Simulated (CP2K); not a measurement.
# CH7NOSi (SMILES OCN[SiH3]): PM6

What is the vertical singlet–triplet gap of CH7NOSi at PM6? 

The calculation is run with CP2K 2026.2.

4 further runs of the same task are left out: 1 that didn't finish, 3 set aside as unsound or not needed. Runs told in other sessions of the task aren't counted.

## Step 1: Starting point

The species is CH7NOSi (11 atoms), meant as a singlet with charge 0. As SMILES, `OCN[SiH3]`. The coordinates come from a PBE0-D4/def2-TZVP relaxation. This is one conformer, not always the lowest.

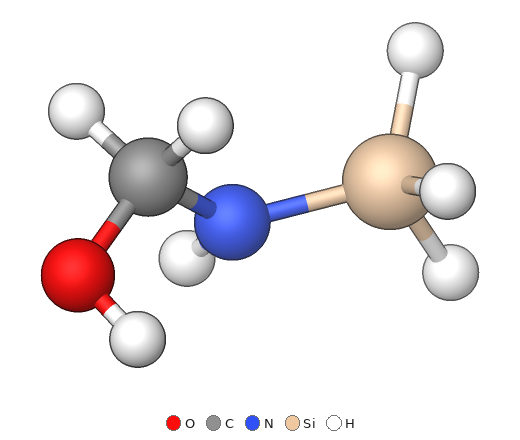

The structure, seen from a chosen angle (oxygen red, carbon grey, nitrogen blue, silicon light orange, hydrogen white).

## Step 2: A single-point energy at PM6

Input file molecule.xyz:

```xyz
11

O     -1.208000     1.808500    -0.668400
C     -0.009800     1.197800    -0.260600
N      0.021500    -0.204300    -0.552200
Si     0.472500    -1.425900     0.571200
H     -1.930700     1.291100    -0.299300
H      0.776900     1.753100    -0.781300
H      0.150800     1.320600     0.820400
H      0.033200    -0.410500    -1.539700
H     -0.212700    -1.140500     1.860100
H      1.934400    -1.515500     0.858100
H      0.037100    -2.731600     0.012700
```

Input file gas.inp:

```
&GLOBAL
  PROJECT gas
  RUN_TYPE ENERGY
  PRINT_LEVEL MEDIUM
&END GLOBAL

&FORCE_EVAL
  METHOD Quickstep
  &DFT
    ! Quickstep
    &QS
      METHOD PM6
      EPS_DEFAULT 1.0E-10
      &SE
        &COULOMB
          CUTOFF [angstrom] 50
          RC_RANGE [angstrom] 0
        &END COULOMB
        &EXCHANGE
          CUTOFF [angstrom] 50
          RC_RANGE [angstrom] 0
        &END EXCHANGE
      &END SE
    &END QS
    ! no periodic images
    &POISSON
      PERIODIC NONE
      POISSON_SOLVER ANALYTIC
    &END POISSON
    &SCF
      SCF_GUESS ATOMIC
      EPS_SCF 1.0E-07
      MAX_SCF 80
      &DIAGONALIZATION
        ALGORITHM STANDARD
      &END DIAGONALIZATION
      &MIXING
        METHOD DIRECT_P_MIXING
        ALPHA 0.4
      &END MIXING
    &END SCF
    &PRINT
      &MOMENTS
        PERIODIC F
        REFERENCE COM
        MAX_MOMENT 1
      &END MOMENTS
      &MO ON
        ENERGIES T
        OCCUPATION_NUMBERS T
        NDIGITS 6
        &EACH
          QS_SCF 0
        &END EACH
        ADD_LAST NUMERIC
      &END MO
      &HIRSHFELD OFF
      &END HIRSHFELD
    &END PRINT
  &END DFT
  &SUBSYS
    &CELL
      ABC 15.9 16.5 15.4
      PERIODIC NONE
    &END CELL
    &TOPOLOGY
      COORD_FILE_NAME molecule.xyz
      COORD_FILE_FORMAT XYZ
      &CENTER_COORDINATES
      &END CENTER_COORDINATES
    &END TOPOLOGY
  &END SUBSYS
&END FORCE_EVAL
```

Run with:

```console
OMP_NUM_THREADS=1 cp2k.psmp -i gas.inp > gas.out 2>&1
```

The program printed:

```text
CP2K| version string:                                       CP2K version 2026.2
 CP2K| Input file name                                                   gas.inp

 GLOBAL| Basis set file name                                           BASIS_SET
 GLOBAL| Potential file name                                           POTENTIAL
 GLOBAL| Coordinate file name                                       molecule.xyz
 GLOBAL| Method name                                                        CP2K
 GLOBAL| Project name                                                        gas
 GLOBAL| Run type                                                         ENERGY
 GLOBAL| FFT library                                                       FFTW3
 GLOBAL| Diagonalization library                                       ScaLAPACK
 GLOBAL| Global print level                                               MEDIUM
 GLOBAL| Total number of message passing processes                             1
 GLOBAL| Number of threads for this process                                    1
 GLOBAL| CPU model name            Intel(R) Xeon(R) Platinum 8175M CPU @ 2.50GHz

 CELL| Volume [angstrom^3]:                                          4040.190000
 CELL| Vector a [angstrom]:      15.900     0.000     0.000   |a| =    15.900000
 CELL| Vector b [angstrom]:       0.000    16.500     0.000   |b| =    16.500000
 CELL| Vector c [angstrom]:       0.000     0.000    15.400   |c| =    15.400000
 CELL| Angle (b,c), alpha [degree]:                                    90.000000
 CELL| Angle (a,c), beta  [degree]:                                    90.000000
 CELL| Angle (a,b), gamma [degree]:                                    90.000000
 CELL| Numerically orthorhombic:                                             YES
 CELL| Periodicity                                                          NONE

 GENERATE|  Preliminary Number of Bonds generated:                             0
 GENERATE|  Achieved consistency in connectivity generation.

                                   2008 - 2015

 SEMIEMPIRICAL|                             Coulomb Integral cutoff/taper values
 SEMIEMPIRICAL| Cutoff [a.u.]                                             94.486
 SEMIEMPIRICAL| Taper  [a.u.]                                             94.486
 SEMIEMPIRICAL| Range  [a.u.]                                              0.000

 SEMIEMPIRICAL|                            Exchange Integral cutoff/taper values
 SEMIEMPIRICAL| Cutoff [a.u.]                                             94.486
 SEMIEMPIRICAL| Taper  [a.u.]                                             94.486
 SEMIEMPIRICAL| Range  [a.u.]                                              0.000

 ATOMIC KIND INFORMATION

  1. Atomic kind: O                                     Number of atoms:       1

     Orbital Basis Set                                             Oxygen_STO-6G

       Number of orbital shell sets:                                           2
       Number of orbital shells:                                               2
       Number of primitive Cartesian functions:                               12
       Number of Cartesian basis functions:                                    4
       Number of spherical basis functions:                                    4
       Norm type:                                                              2

     AE Potential information for                                         Oxygen
       Gaussian exponent of the core charge distribution:               3.753049
       Electronic configuration (s p d ...):                       2   4   0   0

  2. Atomic kind: C                                     Number of atoms:       1

     Orbital Basis Set                                             Carbon_STO-6G

       Number of orbital shell sets:                                           2
       Number of orbital shells:                                               2
       Number of primitive Cartesian functions:                               12
       Number of Cartesian basis functions:                                    4
       Number of spherical basis functions:                                    4
       Norm type:                                                              2

     AE Potential information for                                         Carbon
       Gaussian exponent of the core charge distribution:               3.373250
       Electronic configuration (s p d ...):                       2   2   0   0

  3. Atomic kind: N                                     Number of atoms:       1

     Orbital Basis Set                                           Nitrogen_STO-6G

       Number of orbital shell sets:                                           2
       Number of orbital shells:                                               2
       Number of primitive Cartesian functions:                               12
       Number of Cartesian basis functions:                                    4
       Number of spherical basis functions:                                    4
       Norm type:                                                              2

     AE Potential information for                                       Nitrogen
       Gaussian exponent of the core charge distribution:               3.555556
       Electronic configuration (s p d ...):                       2   3   0   0

  4. Atomic kind: Si                                    Number of atoms:       1

     Orbital Basis Set                                            Silicon_STO-6G

       Number of orbital shell sets:                                           3
       Number of orbital shells:                                               3
       Number of primitive Cartesian functions:                               18
       Number of Cartesian basis functions:                                   10
       Number of spherical basis functions:                                    9
       Norm type:                                                              2

     AE Potential information for                                        Silicon
       Gaussian exponent of the core charge distribution:               1.623245
       Electronic configuration (s p d ...):                       2   2   0   0

  5. Atomic kind: H                                     Number of atoms:       7

     Orbital Basis Set                                           Hydrogen_STO-6G

       Number of orbital shell sets:                                           1
       Number of orbital shells:                                               1
       Number of primitive Cartesian functions:                                6
       Number of Cartesian basis functions:                                    1
       Number of spherical basis functions:                                    1
       Norm type:                                                              2

     AE Potential information for                                       Hydrogen
       Gaussian exponent of the core charge distribution:              12.500000
       Electronic configuration (s p d ...):                       1   0   0   0

 MOLECULE KIND INFORMATION

 All atoms are their own molecule, skipping detailed information

 TOTAL NUMBERS AND MAXIMUM NUMBERS

  Total number of            - Atomic kinds:                                   5
                             - Atoms:                                         11
                             - Shell sets:                                    16
                             - Shells:                                        16
                             - Primitive Cartesian functions:                 96
                             - Cartesian basis functions:                     29
                             - Spherical basis functions:                     28

  Maximum angular momentum of the orbital basis functions:                     2

 MODULE QUICKSTEP: ATOMIC COORDINATES IN ANGSTROM

   Atom Kind Element         X             Y             Z       Z(eff)     Mass
      1    1 O     8      6.740150     10.520050      6.871400   6.0000  15.9994
      2    2 C     6      7.938350      9.909350      7.279200   4.0000  12.0107
      3    3 N     7      7.969650      8.507250      6.987600   5.0000  14.0067
      4    4 Si   14      8.420650      7.285650      8.111000   4.0000  28.0855
      5    5 H     1      6.017450     10.002650      7.240500   1.0000   1.0079
      6    5 H     1      8.725050     10.464650      6.758500   1.0000   1.0079
      7    5 H     1      8.098950     10.032150      8.360200   1.0000   1.0079
      8    5 H     1      7.981350      8.301050      6.000100   1.0000   1.0079
      9    5 H     1      7.735450      7.571050      9.399900   1.0000   1.0079
     10    5 H     1      9.882550      7.196050      8.397900   1.0000   1.0079
     11    5 H     1      7.985250      5.979950      7.552500   1.0000   1.0079

 SCF PARAMETERS         Density guess:                                    ATOMIC
                        --------------------------------------------------------
                        max_scf:                                              80
                        max_scf_history:                                       0
                        max_diis:                                              4
                        --------------------------------------------------------
                        eps_scf:                                        1.00E-07
                        eps_scf_history:                                0.00E+00
                        eps_diis:                                       1.00E-01
                        eps_eigval:                                     1.00E-05
                        --------------------------------------------------------
                        level_shift [a.u.]:                             0.000000
                        --------------------------------------------------------
                        Mixing method:                           DIRECT_P_MIXING
                        --------------------------------------------------------
                        No outer SCF

 PW_GRID| Information for grid number                                          1
 PW_GRID| Cutoff [a.u.]                                                      1.0
 PW_GRID| spherical cutoff:                                                   NO
 PW_GRID|   Bounds   1             -7       7                Points:          15
 PW_GRID|   Bounds   2             -7       7                Points:          15
 PW_GRID|   Bounds   3             -7       7                Points:          15
 PW_GRID| Volume element (a.u.^3)   8.078         Volume (a.u.^3)     27264.5539
 PW_GRID| Grid span                                                    FULLSPACE

 POISSON| Solver                                                        ANALYTIC
 POISSON| Periodicity                                                       NONE

 Extrapolation method: initial_guess

 Number of electrons:                                                         26
 Number of occupied orbitals:                                                 13
 Number of molecular orbitals:                                                13

 Number of orbital functions:                                                 28
 Number of independent orbital functions:                                     28

 SCF WAVEFUNCTION OPTIMIZATION

  Step     Update method      Time    Convergence         Total energy    Change
  ------------------------------------------------------------------------------
     1 P_Mix/Diag. 0.40E+00    0.0     0.82103959       -21.3760999030 -2.14E+01
     2 P_Mix/Diag. 0.40E+00    0.0     0.49174278       -23.5791820906 -2.20E+00
     3 P_Mix/Diag. 0.40E+00    0.0     0.29530297       -25.1758220896 -1.60E+00
     4 P_Mix/Diag. 0.40E+00    0.0     0.18035470       -26.2393015169 -1.06E+00
     5 P_Mix/Diag. 0.40E+00    0.0     0.11025355       -26.9183777804 -6.79E-01
     6 P_Mix/Diag. 0.40E+00    0.0     0.06756239       -27.3421606227 -4.24E-01
     7 DIIS/Diag.  0.64E-02    0.0     0.08595856       -27.6032152082 -2.61E-01
     8 DIIS/Diag.  0.12E-02    0.0     0.00429479       -28.0106127679 -4.07E-01
     9 DIIS/Diag.  0.27E-02    0.0     0.00734228       -28.0105742850  3.85E-05
    10 DIIS/Diag.  0.48E-02    0.0     0.01484900       -28.0104460977  1.28E-04
    11 DIIS/Diag.  0.12E-02    0.0     0.00393468       -28.0106040645 -1.58E-04
    12 DIIS/Diag.  0.13E-03    0.0     0.00024854       -28.0106258299 -2.18E-05
    13 DIIS/Diag.  0.57E-04    0.0     0.00016510       -28.0106260511 -2.21E-07
    14 DIIS/Diag.  0.88E-05    0.0     0.00002909       -28.0106261202 -6.91E-08
    15 DIIS/Diag.  0.19E-05    0.0     0.00001003       -28.0106261218 -1.60E-09
    16 DIIS/Diag.  0.56E-06    0.0     0.00000313       -28.0106261219 -1.74E-10
    17 DIIS/Diag.  0.24E-06    0.0     0.00000029       -28.0106261219 -1.11E-11
    18 DIIS/Diag.  0.16E-06    0.0     0.00000043       -28.0106261219 -6.75E-13
    19 DIIS/Diag.  0.95E-07    0.0     0.00000012       -28.0106261219 -3.84E-13
    20 DIIS/Diag.  0.71E-07    0.0     0.00000020       -28.0106261219  1.42E-14
    21 DIIS/Diag.  0.66E-07    0.0     0.00000009       -28.0106261219 -3.55E-14

  *** SCF run converged in    21 steps ***

  Core-core repulsion energy [eV]:                           1656.99825263685875
  Core Hamiltonian energy [eV]:                             -1234.75282222846204
  Two-electron integral energy [eV]:                        -2368.90665975013053
  Electronic energy [eV]:                                   -2419.20615210352753

  Total energy [eV]:                                         -762.20789946666832

  Atomic reference energy [eV]:                               759.84630260353435
  Heat of formation [kcal/mol]:                               -54.45972173679814

 MO| EIGENVALUES AND OCCUPATION NUMBERS
 MO|
 MO|  Index      Eigenvalue [a.u.]        Eigenvalue [eV]             Occupation
 MO|      1              -1.193392             -32.473849               2.000000
 MO|      2              -1.090396             -29.671188               2.000000
 MO|      3              -0.883561             -24.042925               2.000000
 MO|      4              -0.715523             -19.470371               2.000000
 MO|      5              -0.684030             -18.613390               2.000000
 MO|      6              -0.595997             -16.217892               2.000000
 MO|      7              -0.571299             -15.545828               2.000000
 MO|      8              -0.544773             -14.824023               2.000000
 MO|      9              -0.454883             -12.378003               2.000000
 MO|     10              -0.432823             -11.777716               2.000000
 MO|     11              -0.418192             -11.379572               2.000000
 MO|     12              -0.406400             -11.058710               2.000000
 MO|     13              -0.372618             -10.139450               2.000000
 MO| Sum:                                                              26.000000
 MO| E(Fermi):           -0.372618 a.u.        -10.139450 eV

 POPULATION ANALYSIS

  # Atom   Element   Kind        Atomic population                    Net charge
       1      O         1                 6.538544                     -0.538544
       2      C         2                 3.846585                      0.153415
       3      N         3                 5.624933                     -0.624933
       4      Si        4                 3.770726                      0.229274
       5      H         5                 0.685830                      0.314170
       6      H         5                 0.867942                      0.132058
       7      H         5                 0.882564                      0.117436
       8      H         5                 0.742912                      0.257088
       9      H         5                 1.015635                     -0.015635
      10      H         5                 1.015470                     -0.015470
      11      H         5                 1.008859                     -0.008859
 # Total charge                          26.000000                     -0.000000

 SE_DIPOLE| Dipole type                                             non-periodic
 SE_DIPOLE| Moment [a.u.]          -0.27362489       0.20602391      -0.07647368
 SE_DIPOLE| Moment [Debye]         -0.69548504       0.52366049      -0.19437668
 SE_DIPOLE| Derivative [a.u.]       0.00000000       0.00000000       0.00000000

 ENERGY| Total FORCE_EVAL ( QS ) energy [hartree]            -28.010626121942799

 MEMORY| Estimated peak process memory [MiB]                                 188

 -------------------------------------------------------------------------------
 ----                             MULTIGRID INFO                            ----
 -------------------------------------------------------------------------------
 total grid count     :          3660              cutoff [a.u.]            1.00

 -------------------------------------------------------------------------------
 -                                                                             -
 -                                T I M I N G                                  -
 -                                                                             -
 -------------------------------------------------------------------------------
 SUBROUTINE                       CALLS  ASD         SELF TIME        TOTAL TIME
                                MAXIMUM       AVERAGE  MAXIMUM  AVERAGE  MAXIMUM
 CP2K                                 1  1.0    0.006    0.006    0.089    0.089
 qs_energies                          1  2.0    0.000    0.000    0.070    0.070
 scf_env_do_scf                       1  3.0    0.000    0.000    0.067    0.067
 scf_env_do_scf_inner_loop           21  4.0    0.002    0.002    0.067    0.067
 qs_scf_new_mos                      21  5.0    0.000    0.000    0.047    0.047
 calculate_dm_sparse                 21  6.0    0.000    0.000    0.023    0.023
 cp_dbcsr_plus_fm_fm_t               21  7.0    0.000    0.000    0.023    0.023
 dbcsr_multiply_generic              21  8.0    0.001    0.001    0.018    0.018
 qs_ks_update_qs_env                 21  5.0    0.000    0.000    0.014    0.014
 rebuild_ks_matrix                   21  6.0    0.000    0.000    0.013    0.013
 build_se_fock_matrix                21  7.0    0.000    0.000    0.013    0.013
 eigensolver_simple                  21  6.0    0.001    0.001    0.009    0.009
 build_fock_matrix_coulomb           21  8.0    0.003    0.003    0.009    0.009
 copy_dbcsr_to_fm                    21  6.0    0.000    0.000    0.008    0.008
 cp_fm_syevd                         21  7.0    0.000    0.000    0.008    0.008
 -------------------------------------------------------------------------------

 -------------------------------------------------------------------------------
```

Run time: 1.1 s. Hardware: 1 thread of Intel Xeon Platinum 8175M at 2.50GHz (Skylake/Cascade Lake), shared host; peak memory 0.19 GiB.

[end of part 1 of 2]
